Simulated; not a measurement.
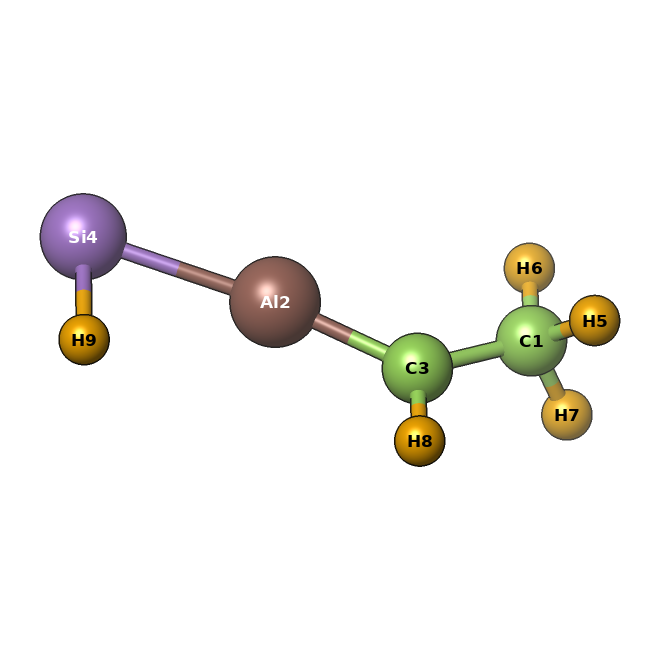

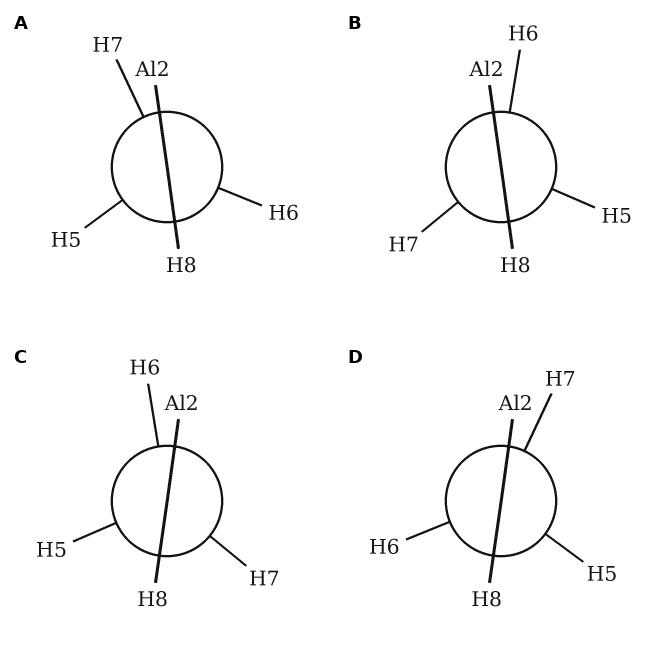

Atoms fade into the background with distance from the viewer. Bonds that would overlap in a projection are set slightly apart. The computed structure is the end point of a PBE0-D4/def2-TZVP optimisation. No frequency run is at hand to confirm it as a minimum.

**Which Newman projection shows the view along C3–C1, with C3 in front?**

B. The torsion angle Al2–C3–C1–H5 is 121°, anticlinal.

Timing: the PBE0-D4/def2-TZVP run behind this (9 atoms in its input) took 73 s of wall time on 2 threads of Intel Xeon Platinum 8175M. The host was shared, and the program was a development build.
